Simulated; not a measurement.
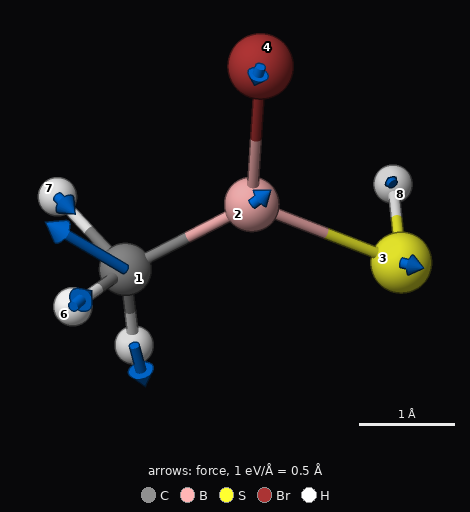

Starting geometry of CH4BBrS (coarse preliminary run) with the computed forces as blue arrows. A ball-and-stick model, seen from a free direction.

The start comes from a force field.

Method: RKS PBE-D4/def2-SVP.

The input:
```yaml
crystal:
  periodic: [false, false, false]
  atoms:
    - {symbol: C, position_ang: [-0.094000, 0.991800, -0.024900]}
    - {symbol: B, position_ang: [0.094200, -0.496500, -0.383000]}
    - {symbol: S, position_ang: [1.199500, -1.543100, 0.677900]}
    - {symbol: Br, position_ang: [-0.741800, -1.304000, -1.963700]}
    - {symbol: H, position_ang: [0.439400, 1.312000, 0.848500]}
    - {symbol: H, position_ang: [0.183300, 1.679200, -0.893500]}
    - {symbol: H, position_ang: [-1.195300, 1.208500, 0.157700]}
    - {symbol: H, position_ang: [0.206900, -1.905000, 1.525200]}
basis:
  gaussian: {orbitals: def2-SVP}
hamiltonian: {xc: pbe, dispersion: d4}
relax: {f_tol: 0.03, max_steps: 200}
```

Launched with:
```bash
dft run in.yaml --threads 2 --pin off --events-out ev --progress --plain --max-ram 32768MiB --backend cpu
```

Q: Is this structure relaxed? If not, where do the atoms go?

A: It isn't relaxed: the largest force vector, on C1, is 2.29 eV/Å. The final displacements have little in common with the starting forces (cosine between the two patterns −0.02). H8 moves most after the best rigid fit: 1.02 Å. By element the largest moves are H 1.02 Å, S 0.72 Å, Br 0.30 Å, B 0.17 Å, C 0.11 Å. Among the contacts that change: B2–S3 1.855 → 1.799 Å, C1–H5 1.072 → 1.108 Å, C1–H6 1.142 → 1.110 Å, C1–B2 1.542 → 1.569 Å. Among the angles between lasting bonds that change: C1–B2–S3 119.0° → 126.2°, S3–B2–Br4 118.8° → 114.4°, C1–B2–Br4 122.2° → 119.5°. Among other motions, groups turn about B2–S3 by about 90°. The energy falls by 70.8 kJ/mol in 10 geometry steps. Largest force component: 1.5 eV/Å at the start, 0.016 eV/Å at the end. The run took roughly 30 core-seconds on a shared host.

Hardware: 2 threads of AMD EPYC 7R13. The machine was shared, and the program was a development build.
